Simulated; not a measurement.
# Thickness series of a CoSi2/CaF2/CoSi2 junction, part 5 of 6

How fast does the current through CoSi2/CaF2/CoSi2 fall with each added layer? Both electrodes are CoSi2 fluorite(111) turned by 180 degrees (type B); the barrier is CaF2 fluorite(111) (whole trilayers). In the first transport cell, after relaxation, the nearest pair of electrode and barrier is Si–F at 2.73 Å, along the normal, too long for a bond, at the lower face and Si–F at 2.73 Å, along the normal, too long for a bond, at the upper one. A gap without bonds adds to the barrier. All share a net of side 3.79 Å, which strains the lower electrode by +0.0 % and the barrier by -2.7 %, against typed lattice constants near PBE's. The first steps treat the bulk electrodes alone.

PBE DFT, plane waves, PAW files (the session's first sound run).

So far, transmission at the energy nearest the Fermi level, one spin: step 4 (T(E) of the junction) 2.0e-7; step 5 (58 atoms, atomic planes in the barrier 6, gap between the …) 1.8e-5.

## 6. Conductance, 61 atoms

Level of this step: PBE DFT, plane waves, PAW files; ballistic transmission by layer matching between semi-infinite leads.

System of this step: CoSi2/CaF2/CoSi2. The cell holds 61 atoms: 18 Co, 34 Si, 6 F and 3 Ca. Its edges and angles: a = 3.790 Å, b = 3.790 Å, c = 78.466 Å, α = 90.0°, β = 90.0°, γ = 120.0°. Regions: left electrode, 26 atoms (9 Co and 17 Si); barrier, 9 atoms (6 F and 3 Ca); right electrode, 26 atoms (17 Si and 9 Co). Vacuum lies along c.

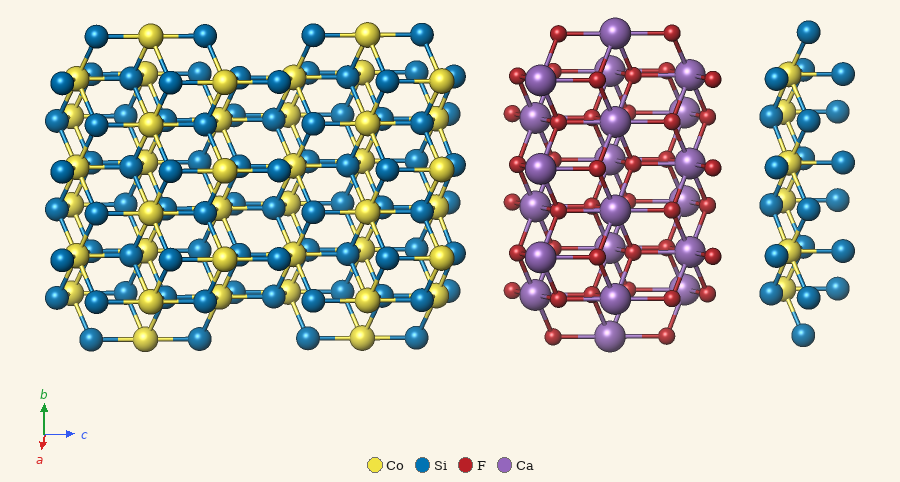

The cell of this step (cobalt yellow, silicon blue, fluorine red, calcium purple). Drawn is a stretch of 34 Å of the 64 Å that the atoms span along c, seen along the normal of the bc plane, with neighbouring cells across it.

Barrier layers are added or taken out in the middle, and the relaxed faces stay.

input.yaml reads:

```yaml
crystal:
  lattice:
    - [3.79, 0.0, 0.0]
    - [-1.895, 3.2822362803, 0.0]
    - [0.0, 0.0, 78.4662297574]
  atoms:
    - { symbol: Co, position: [0.33333333, 0.66666667, 0.0892103523] }
    - { symbol: Si, position: [0.0, 0.0, 0.0990365236] }
    - { symbol: Si, position: [0.33333333, 0.66666667, 0.118785058] }
    - { symbol: Co, position: [0.0, 0.0, 0.1286112293] }
    - { symbol: Si, position: [0.66666667, 0.33333333, 0.1384374006] }
    - { symbol: Si, position: [0.0, 0.0, 0.1581859349] }
    - { symbol: Co, position: [0.66666667, 0.33333333, 0.1680121062] }
    - { symbol: Si, position: [0.33333333, 0.66666667, 0.1778382775] }
    - { symbol: Si, position: [0.66666667, 0.33333333, 0.1975868119] }
    - { symbol: Co, position: [0.33333333, 0.66666667, 0.2074129832] }
    - { symbol: Si, position: [0.0, 0.0, 0.2172391545] }
    - { symbol: Si, position: [0.33333333, 0.66666667, 0.2369876889] }
    - { symbol: Co, position: [0.0, 0.0, 0.2468138602] }
    - { symbol: Si, position: [0.66666667, 0.33333333, 0.2566400314] }
    - { symbol: Si, position: [0.0, 0.0, 0.2763885658] }
    - { symbol: Co, position: [0.66666667, 0.33333333, 0.2862147371] }
    - { symbol: Si, position: [0.33333333, 0.66666667, 0.2960409084] }
    - { symbol: Si, position: [0.66666667, 0.33333333, 0.3157894428] }
    - { symbol: Co, position: [0.33333333, 0.66666667, 0.3256156141] }
    - { symbol: Si, position: [0.0, 0.0, 0.3354417854] }
    - { symbol: Si, position: [0.33333333, 0.66666667, 0.3551903198] }
    - { symbol: Co, position: [0.0, 0.0, 0.365016491] }
    - { symbol: Si, position: [0.66666667, 0.33333333, 0.3748426623] }
    - { symbol: Si, position: [0.0, 0.0, 0.3945911967] }
    - { symbol: Co, position: [0.66666667, 0.33333333, 0.404417368] }
    - { symbol: Si, position: [0.33333333, 0.66666667, 0.4130411798] }
    - { symbol: F, position: [0.33333333, 0.66666667, 0.4477733604] }
    - { symbol: Ca, position: [0.66666667, 0.33333333, 0.4583416518] }
    - { symbol: F, position: [0.0, 0.0, 0.4690591483] }
    - { symbol: F, position: [0.66666667, 0.33333333, 0.4892792036] }
    - { symbol: Ca, position: [0.0, 0.0, 0.4999998699] }
    - { symbol: F, position: [0.33333333, 0.66666667, 0.5107205969] }
    - { symbol: F, position: [0.0, 0.0, 0.530940629] }
    - { symbol: Ca, position: [0.33333333, 0.66666667, 0.5416581295] }
    - { symbol: F, position: [0.66666667, 0.33333333, 0.5522263295] }
    - { symbol: Si, position: [0.66666667, 0.33333333, 0.5869588157] }
    - { symbol: Co, position: [0.33333333, 0.66666667, 0.595582632] }
    - { symbol: Si, position: [0.0, 0.0, 0.6054088033] }
    - { symbol: Si, position: [0.33333333, 0.66666667, 0.6251573377] }
    - { symbol: Co, position: [0.0, 0.0, 0.634983509] }
    - { symbol: Si, position: [0.66666667, 0.33333333, 0.6448096802] }
    - { symbol: Si, position: [0.0, 0.0, 0.6645582146] }
    - { symbol: Co, position: [0.66666667, 0.33333333, 0.6743843859] }
    - { symbol: Si, position: [0.33333333, 0.66666667, 0.6842105572] }
    - { symbol: Si, position: [0.66666667, 0.33333333, 0.7039590916] }
    - { symbol: Co, position: [0.33333333, 0.66666667, 0.7137852629] }
    - { symbol: Si, position: [0.0, 0.0, 0.7236114342] }
    - { symbol: Si, position: [0.33333333, 0.66666667, 0.7433599686] }
    - { symbol: Co, position: [0.0, 0.0, 0.7531861398] }
    - { symbol: Si, position: [0.66666667, 0.33333333, 0.7630123111] }
    - { symbol: Si, position: [0.0, 0.0, 0.7827608455] }
    - { symbol: Co, position: [0.66666667, 0.33333333, 0.7925870168] }
    - { symbol: Si, position: [0.33333333, 0.66666667, 0.8024131881] }
    - { symbol: Si, position: [0.66666667, 0.33333333, 0.8221617225] }
    - { symbol: Co, position: [0.33333333, 0.66666667, 0.8319878938] }
    - { symbol: Si, position: [0.0, 0.0, 0.8418140651] }
    - { symbol: Si, position: [0.33333333, 0.66666667, 0.8615625994] }
    - { symbol: Co, position: [0.0, 0.0, 0.8713887707] }
    - { symbol: Si, position: [0.66666667, 0.33333333, 0.881214942] }
    - { symbol: Si, position: [0.0, 0.0, 0.9009634764] }
    - { symbol: Co, position: [0.66666667, 0.33333333, 0.9107896477] }
kpoints:
  mp_grid: { grid: [8, 8, 1] }
scf:
  occupations: { method: fermi_dirac, width: 0.1 }
  max_iter: 150
hamiltonian:
  xc: pbe
output:
  transmission:
    kmesh: [24, 24]
    e_range: [-0.26, 0.27]
    de: 0.0375
    leads: [[11, 14], [47, 50]]
```

The run is started by

```bash
$ dft run input.yaml --threads 8 --pin off --max-ram 24576MiB --backend cpu --events-out ev --progress --plain --runs-dir out
```

Numbers of over 12 decimals in the logs are rounded to 6 here.

The log of the run:

```text
[...]
Crystal: 61 atoms, lattice volume = 976.094 Å³
Basis set: ecut = 420 eV, 19103 PW (Γ)
Bands: 318, of which v1, the nominal top of the filled ones, is band 257 counted from 1 (256 counted from 0)
Symmetry: 12 space group operations
[...]
k-points: 10 of 64
[...]
SCF iter   1: F=—  HF=-124226.048382 eV  |F-HF|=—  |Δ(HF+E_count)|=         —  Δρ=1.14e-2  dr2=2.81e1  ethr=1.77e-3  ⟨swp⟩=8.8  Hψ=16626  notcnv=0  defer=189
[...]
SCF iter  12: F=-124225.818464 eV  HF=-124225.818464 eV  |F-HF|=5.44e-8  |Δ(HF+E_count)|=   2.04e-9  Δρ=1.29e-6  dr2=6.05e-8  ethr=1.95e-11  ⟨swp⟩=18.7  Hψ=15496  notcnv=0
SCF 1 converged in 12 iterations: F = -124225.818464 eV  dr2 = 6.05e-8
[...]
transmission: 356 of 3538 steps passed
transmission: 712 of 3538 steps passed
[...]
transmission: 3538 of 3538 steps passed
SCF converged after 12 iterations
Free energy (F): -124225.818464 eV
[...]
Internal energy: -124225.017251 eV  (E = F + TS)
E sigma→0 (E₀):  -124225.417858 eV
Entropy (-TS):   -0.801213 eV (-13.135 meV/atom)
Fermi energy:    8.927509 eV
[...]
--- Band table (eV; the first three rows and the last of 10) ---
  k-point 0: bands = [... 253 lower, 10.4563, 10.6996, 10.7041, 10.8623, 10.8633, 10.9663, 10.9663, 10.9663, ... 57 higher]
  k-point 1: bands = [... 253 lower, 9.9472, 10.1989, 10.1990, 10.3276, 10.3283, 10.4241, 10.4241, 10.6206, ... 57 higher]
  k-point 2: bands = [... 253 lower, 9.1133, 9.3479, 9.3480, 9.4738, 9.4738, 9.7595, 9.7595, 9.8340, ... 57 higher]
  k-point 9: bands = [... 253 lower, 8.3171, 8.3703, 8.3703, 8.4062, 8.4062, 8.4212, 8.4212, 8.4491, ... 57 higher]
--- Transmission ---
  basis      : 109 plane waves across, 58 finite elements along
  points     : 61, standing for a mesh of 24 x 24
[...]
filled         : 10.8 meV over the level at which it is neutral
    channels       : 1.307292e0 a spin
[...]
slowest decay  : 0.0874 /Å at (0.3333, 0.2083)
[...]
filled         : 10.8 meV over the level at which it is neutral
    channels       : 1.307292e0 a spin
[...]
slowest decay  : 0.0874 /Å at (0.3333, 0.2083)
  junction   : crystal 0 to crystal 1, 20.91 to 57.55 Å
    transmission   : 2.731295e-7 a spin
[...]
resistance     : 6.8363e3 Ω µm² beyond half of each lead's own
```

The job ended after 2.8 min (8 threads of Arm Neoverse V2, shared host; peak memory 12 GiB; 19 min of CPU time).

This step gave:

```yaml
free_energy: -124225.8185 eV
fermi_energy: 8.928 eV
transmission_at_the_energy_nearest_the_fermi_level_one_spin: 2.73e-7
junction_conductance: 1.46e8 S/m²
error_estimates_by_source_in_the_log_s_order: 2.3, 8.6, 23.5, 280.9, 4 %
added_resistance_times_area: 6836 Ω um²
```

One spin. The transmission, zone mean by energy, zero at the Fermi level:

```csv
energy (eV),"transmission, zone mean"
-0.260,1.8e-7
-0.223,1.9e-7
-0.185,2.1e-7
-0.147,2.0e-7
-0.110,2.1e-7
-0.072,2.4e-7
-0.035,2.4e-7
0.003,2.7e-7
0.040,1.8e-7
0.077,1.9e-7
0.115,2.0e-7
0.152,2.0e-7
0.190,1.9e-7
0.228,2.0e-7
0.265,2.1e-7
```

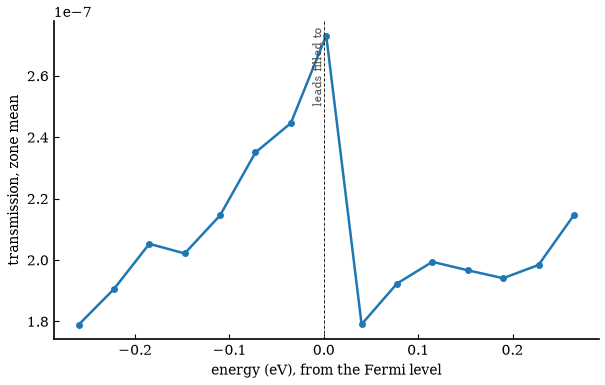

Transmission, zone mean, plotted against energy.

One spin. The open channels, zone mean, lower lead = upper lead by energy, zero at the Fermi level:

```csv
energy (eV),"open channels, zone mean, lower lead = upper lead"
-0.260,1.56
-0.223,1.54
-0.185,1.49
-0.147,1.44
-0.110,1.40
-0.072,1.38
-0.035,1.32
0.003,1.31
0.040,1.26
0.077,1.21
0.115,1.21
0.152,1.20
0.190,1.16
0.228,1.14
0.265,1.09
```

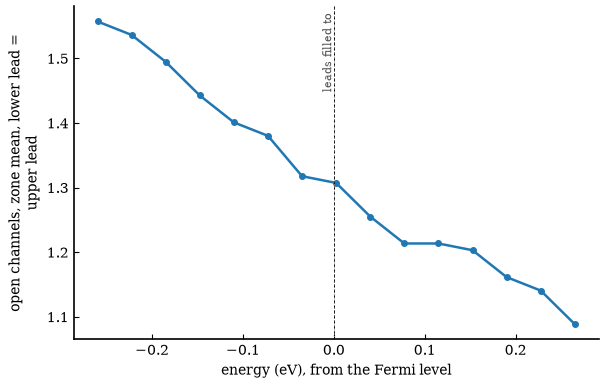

Open channels, zone mean, lower lead = upper lead, plotted against energy.

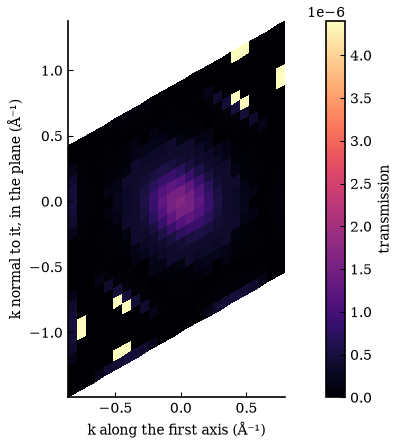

Transmission over k1 and k2. At 0.0025 eV from the Fermi level.

G = 1.5e8 S/m² (1/G = 6836 Ω µm²), 0.013 times the step before of this kind. The largest error estimate is 281 %, from the leads' potential steps. In the worse lead the potential repeats within 7.2 meV, which the program lets pass, though it still puts 281 % of error on the junction's conductance through them.

## 7. Conductance, atomic planes in the barrier 12, gap between the electrodes 16.92 Å

System of this step: CoSi2/CaF2/CoSi2. The cell holds 64 atoms: 18 Co, 34 Si, 8 F and 4 Ca. Its edges and angles: a = 3.790 Å, b = 3.790 Å, c = 81.735 Å, α = 90.0°, β = 90.0°, γ = 120.0°. Regions: left electrode, 26 atoms (9 Co and 17 Si); barrier, 12 atoms (8 F and 4 Ca); right electrode, 26 atoms (17 Si and 9 Co). Vacuum lies along c.

Barrier layers are added or taken out in the middle, and the relaxed faces stay.

input.yaml reads:

```yaml
crystal:
  lattice:
    - [3.79, 0.0, 0.0]
    - [-1.895, 3.2822362803, 0.0]
    - [0.0, 0.0, 81.7352447332]
  atoms:
    - { symbol: Co, position: [0.33333333, 0.66666667, 0.0856423691] }
    - { symbol: Si, position: [0.0, 0.0, 0.095075541] }
    - { symbol: Si, position: [0.33333333, 0.66666667, 0.1140342294] }
    - { symbol: Co, position: [0.0, 0.0, 0.1234674013] }
    - { symbol: Si, position: [0.66666667, 0.33333333, 0.1329005732] }
    - { symbol: Si, position: [0.0, 0.0, 0.1518592616] }
    - { symbol: Co, position: [0.66666667, 0.33333333, 0.1612924335] }
    - { symbol: Si, position: [0.33333333, 0.66666667, 0.1707256054] }
    - { symbol: Si, position: [0.66666667, 0.33333333, 0.1896842938] }
    - { symbol: Co, position: [0.33333333, 0.66666667, 0.1991174657] }
    - { symbol: Si, position: [0.0, 0.0, 0.2085506376] }
    - { symbol: Si, position: [0.33333333, 0.66666667, 0.2275093261] }
    - { symbol: Co, position: [0.0, 0.0, 0.236942498] }
    - { symbol: Si, position: [0.66666667, 0.33333333, 0.2463756699] }
    - { symbol: Si, position: [0.0, 0.0, 0.2653343583] }
    - { symbol: Co, position: [0.66666667, 0.33333333, 0.2747675302] }
    - { symbol: Si, position: [0.33333333, 0.66666667, 0.2842007021] }
    - { symbol: Si, position: [0.66666667, 0.33333333, 0.3031593905] }
    - { symbol: Co, position: [0.33333333, 0.66666667, 0.3125925624] }
    - { symbol: Si, position: [0.0, 0.0, 0.3220257343] }
    - { symbol: Si, position: [0.33333333, 0.66666667, 0.3409844227] }
    - { symbol: Co, position: [0.0, 0.0, 0.3504175946] }
    - { symbol: Si, position: [0.66666667, 0.33333333, 0.3598507665] }
    - { symbol: Si, position: [0.0, 0.0, 0.3788094549] }
    - { symbol: Co, position: [0.66666667, 0.33333333, 0.3882426268] }
    - { symbol: Si, position: [0.33333333, 0.66666667, 0.3965215278] }
    - { symbol: F, position: [0.33333333, 0.66666667, 0.4298645889] }
    - { symbol: Ca, position: [0.66666667, 0.33333333, 0.4400101997] }
    - { symbol: F, position: [0.0, 0.0, 0.4502990481] }
    - { symbol: F, position: [0.66666667, 0.33333333, 0.4697103989] }
    - { symbol: Ca, position: [0.0, 0.0, 0.4800022903] }
    - { symbol: F, position: [0.33333333, 0.66666667, 0.49029424] }
    - { symbol: F, position: [0.0, 0.0, 0.5097055685] }
    - { symbol: Ca, position: [0.33333333, 0.66666667, 0.5199974599] }
    - { symbol: F, position: [0.66666667, 0.33333333, 0.5302894096] }
    - { symbol: F, position: [0.33333333, 0.66666667, 0.5497007381] }
    - { symbol: Ca, position: [0.66666667, 0.33333333, 0.5599895904] }
    - { symbol: F, position: [0.0, 0.0, 0.5701351134] }
    - { symbol: Si, position: [0.0, 0.0, 0.6034784679] }
    - { symbol: Co, position: [0.66666667, 0.33333333, 0.6117573732] }
    - { symbol: Si, position: [0.33333333, 0.66666667, 0.6211905451] }
    - { symbol: Si, position: [0.66666667, 0.33333333, 0.6401492335] }
    - { symbol: Co, position: [0.33333333, 0.66666667, 0.6495824054] }
    - { symbol: Si, position: [0.0, 0.0, 0.6590155773] }
    - { symbol: Si, position: [0.33333333, 0.66666667, 0.6779742657] }
    - { symbol: Co, position: [0.0, 0.0, 0.6874074376] }
    - { symbol: Si, position: [0.66666667, 0.33333333, 0.6968406095] }
    - { symbol: Si, position: [0.0, 0.0, 0.7157992979] }
    - { symbol: Co, position: [0.66666667, 0.33333333, 0.7252324698] }
    - { symbol: Si, position: [0.33333333, 0.66666667, 0.7346656417] }
    - { symbol: Si, position: [0.66666667, 0.33333333, 0.7536243301] }
    - { symbol: Co, position: [0.33333333, 0.66666667, 0.763057502] }
    - { symbol: Si, position: [0.0, 0.0, 0.7724906739] }
    - { symbol: Si, position: [0.33333333, 0.66666667, 0.7914493624] }
    - { symbol: Co, position: [0.0, 0.0, 0.8008825343] }
    - { symbol: Si, position: [0.66666667, 0.33333333, 0.8103157062] }
    - { symbol: Si, position: [0.0, 0.0, 0.8292743946] }
    - { symbol: Co, position: [0.66666667, 0.33333333, 0.8387075665] }
    - { symbol: Si, position: [0.33333333, 0.66666667, 0.8481407384] }
    - { symbol: Si, position: [0.66666667, 0.33333333, 0.8670994268] }
    - { symbol: Co, position: [0.33333333, 0.66666667, 0.8765325987] }
    - { symbol: Si, position: [0.0, 0.0, 0.8859657706] }
    - { symbol: Si, position: [0.33333333, 0.66666667, 0.904924459] }
    - { symbol: Co, position: [0.0, 0.0, 0.9143576309] }
kpoints:
  mp_grid: { grid: [8, 8, 1] }
scf:
  occupations: { method: fermi_dirac, width: 0.1 }
  max_iter: 150
hamiltonian:
  xc: pbe
output:
  transmission:
    kmesh: [24, 24]
    e_range: [-0.26, 0.27]
    de: 0.0375
    leads: [[11, 14], [50, 53]]
```

The log of the run:

```text
[...]
Crystal: 64 atoms, lattice volume = 1016.760 Å³
Basis set: ecut = 420 eV, 19905 PW (Γ)
Bands: 333, of which v1, the nominal top of the filled ones, is band 269 counted from 1 (268 counted from 0)
Symmetry: 12 space group operations
[...]
k-points: 10 of 64
[...]
channels       : 1.307292e0 a spin
[...]
slowest decay  : 0.0873 /Å at (0.3333, 0.2083)
[...]
filled         : 10.7 meV over the level at which it is neutral
    channels       : 1.307292e0 a spin
[...]
slowest decay  : 0.0873 /Å at (0.3333, 0.2083)
  junction   : crystal 0 to crystal 1, 20.91 to 60.82 Å
    transmission   : 2.873411e-9 a spin
[...]
resistance     : 5.6265e5 Ω µm² beyond half of each lead's own
[key lines of the parts left out:]
SCF converged after 12 iterations
Free energy (F): -127665.606452 eV
Fermi energy:    8.868668 eV
```

The job ended after 2.9 min (8 threads; peak memory 13 GiB).

G = 1.8e6 S/m² (1/G = 5.6e5 Ω µm²), 0.012 times the step before of this kind. The largest error estimate is 6.6 %, from the mesh across the current. In the worse lead the potential repeats within 7.2 meV, which the program lets pass.

(Part 5 of 6 ends here.)

[Logs are printed without paths, hosts, clocks, repeated set-up lines and the standing remarks that a program may print on its own settings, such as how far it seeks lower states.]

[Hosts, paths, dates, database ids (printed as entryN), source tags and the programs' standing remarks are cut or masked in the printed files.]
